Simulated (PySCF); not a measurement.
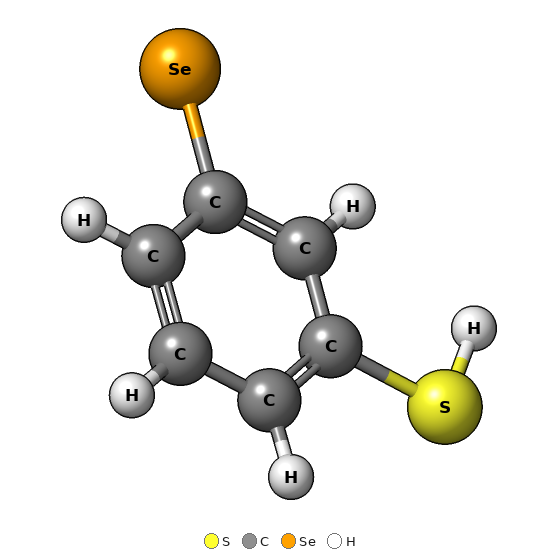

Charge −1, singlet. Computed geometry: GFN2-xTB optimisation. No frequency run is at hand to confirm it as a minimum. Properties computed with PBE0/def2-SVPD, gas phase (PySCF 2.14.0).

What does the calculation give?

The species is C₆H₅SSe⁻ (`Sc1cccc([Se-])c1`).
- HOMO energy (Kohn–Sham orbital): −0.76 eV
- mean static polarisability: 150.6 bohr³

The geometry is semi-empirical. Around Se such bond lengths and angles can be off by a tenth of an ångström or more and by several degrees, and values that hang on the shape move with them.

Run time: the TDDFT PBE0/def2-SVPD run behind this (13 atoms in its input) took 40 s of wall time on one thread of Intel Xeon Platinum 8488C, with a peak memory of 0.97 GiB. The host was shared with other jobs, which can slow a run.
